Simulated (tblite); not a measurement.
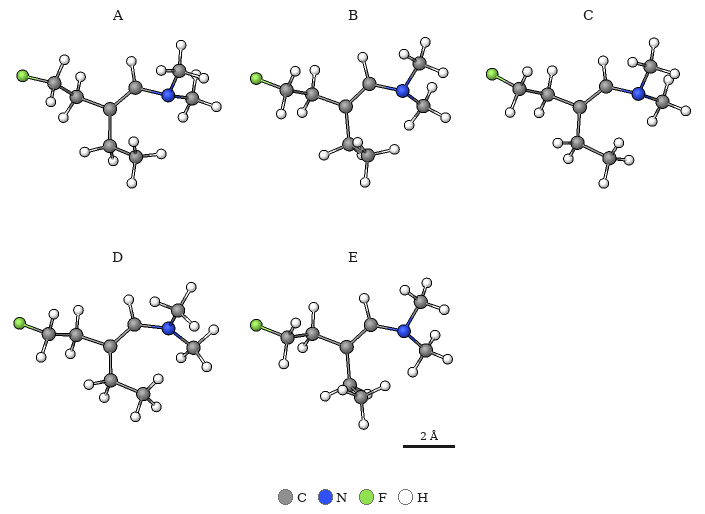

5 geometries from one relaxation of C8H16FN, in shuffled order. Style: ball-and-stick. Shown face on.

Computed with GFN2-xTB geometry optimisation, gas phase in tblite. 

Put them in the order of the run, from the start to the converged end.

D, C, A, B, E. They are steps 0, 71, 162, 195, 251, at +119.5 kJ/mol, +14.6 kJ/mol, +11.4 kJ/mol, +4.81 kJ/mol relative to the last. Over 251 geometry steps the energy falls by 119.5 kJ/mol. The atom that moves furthest after the best rigid fit is an H atom (2.08 Å). By element the largest moves are H 2.08 Å, C 0.73 Å, F 0.51 Å, N 0.34 Å. Some distances before and after: C–H 1.155 → 1.088 Å, C–C 1.467 → 1.527 Å, C–C 1.459 → 1.508 Å, C–C 1.490 → 1.528 Å. Bond angles that change, for instance: H–C–H 117.8° → 108.2°, C–C–H 119.2° → 110.2°, C–N–C 120.4° → 111.8°. Among other motions, groups turn about C–C by about 50°.

Run time: the GFN2-xTB geometry optimisation behind this (26 atoms in its input) took 7.4 s (wall time) on one thread of Intel Xeon at 2.5 GHz, with a peak memory of 0.19 GiB. The host was shared with other jobs, which can slow a run.
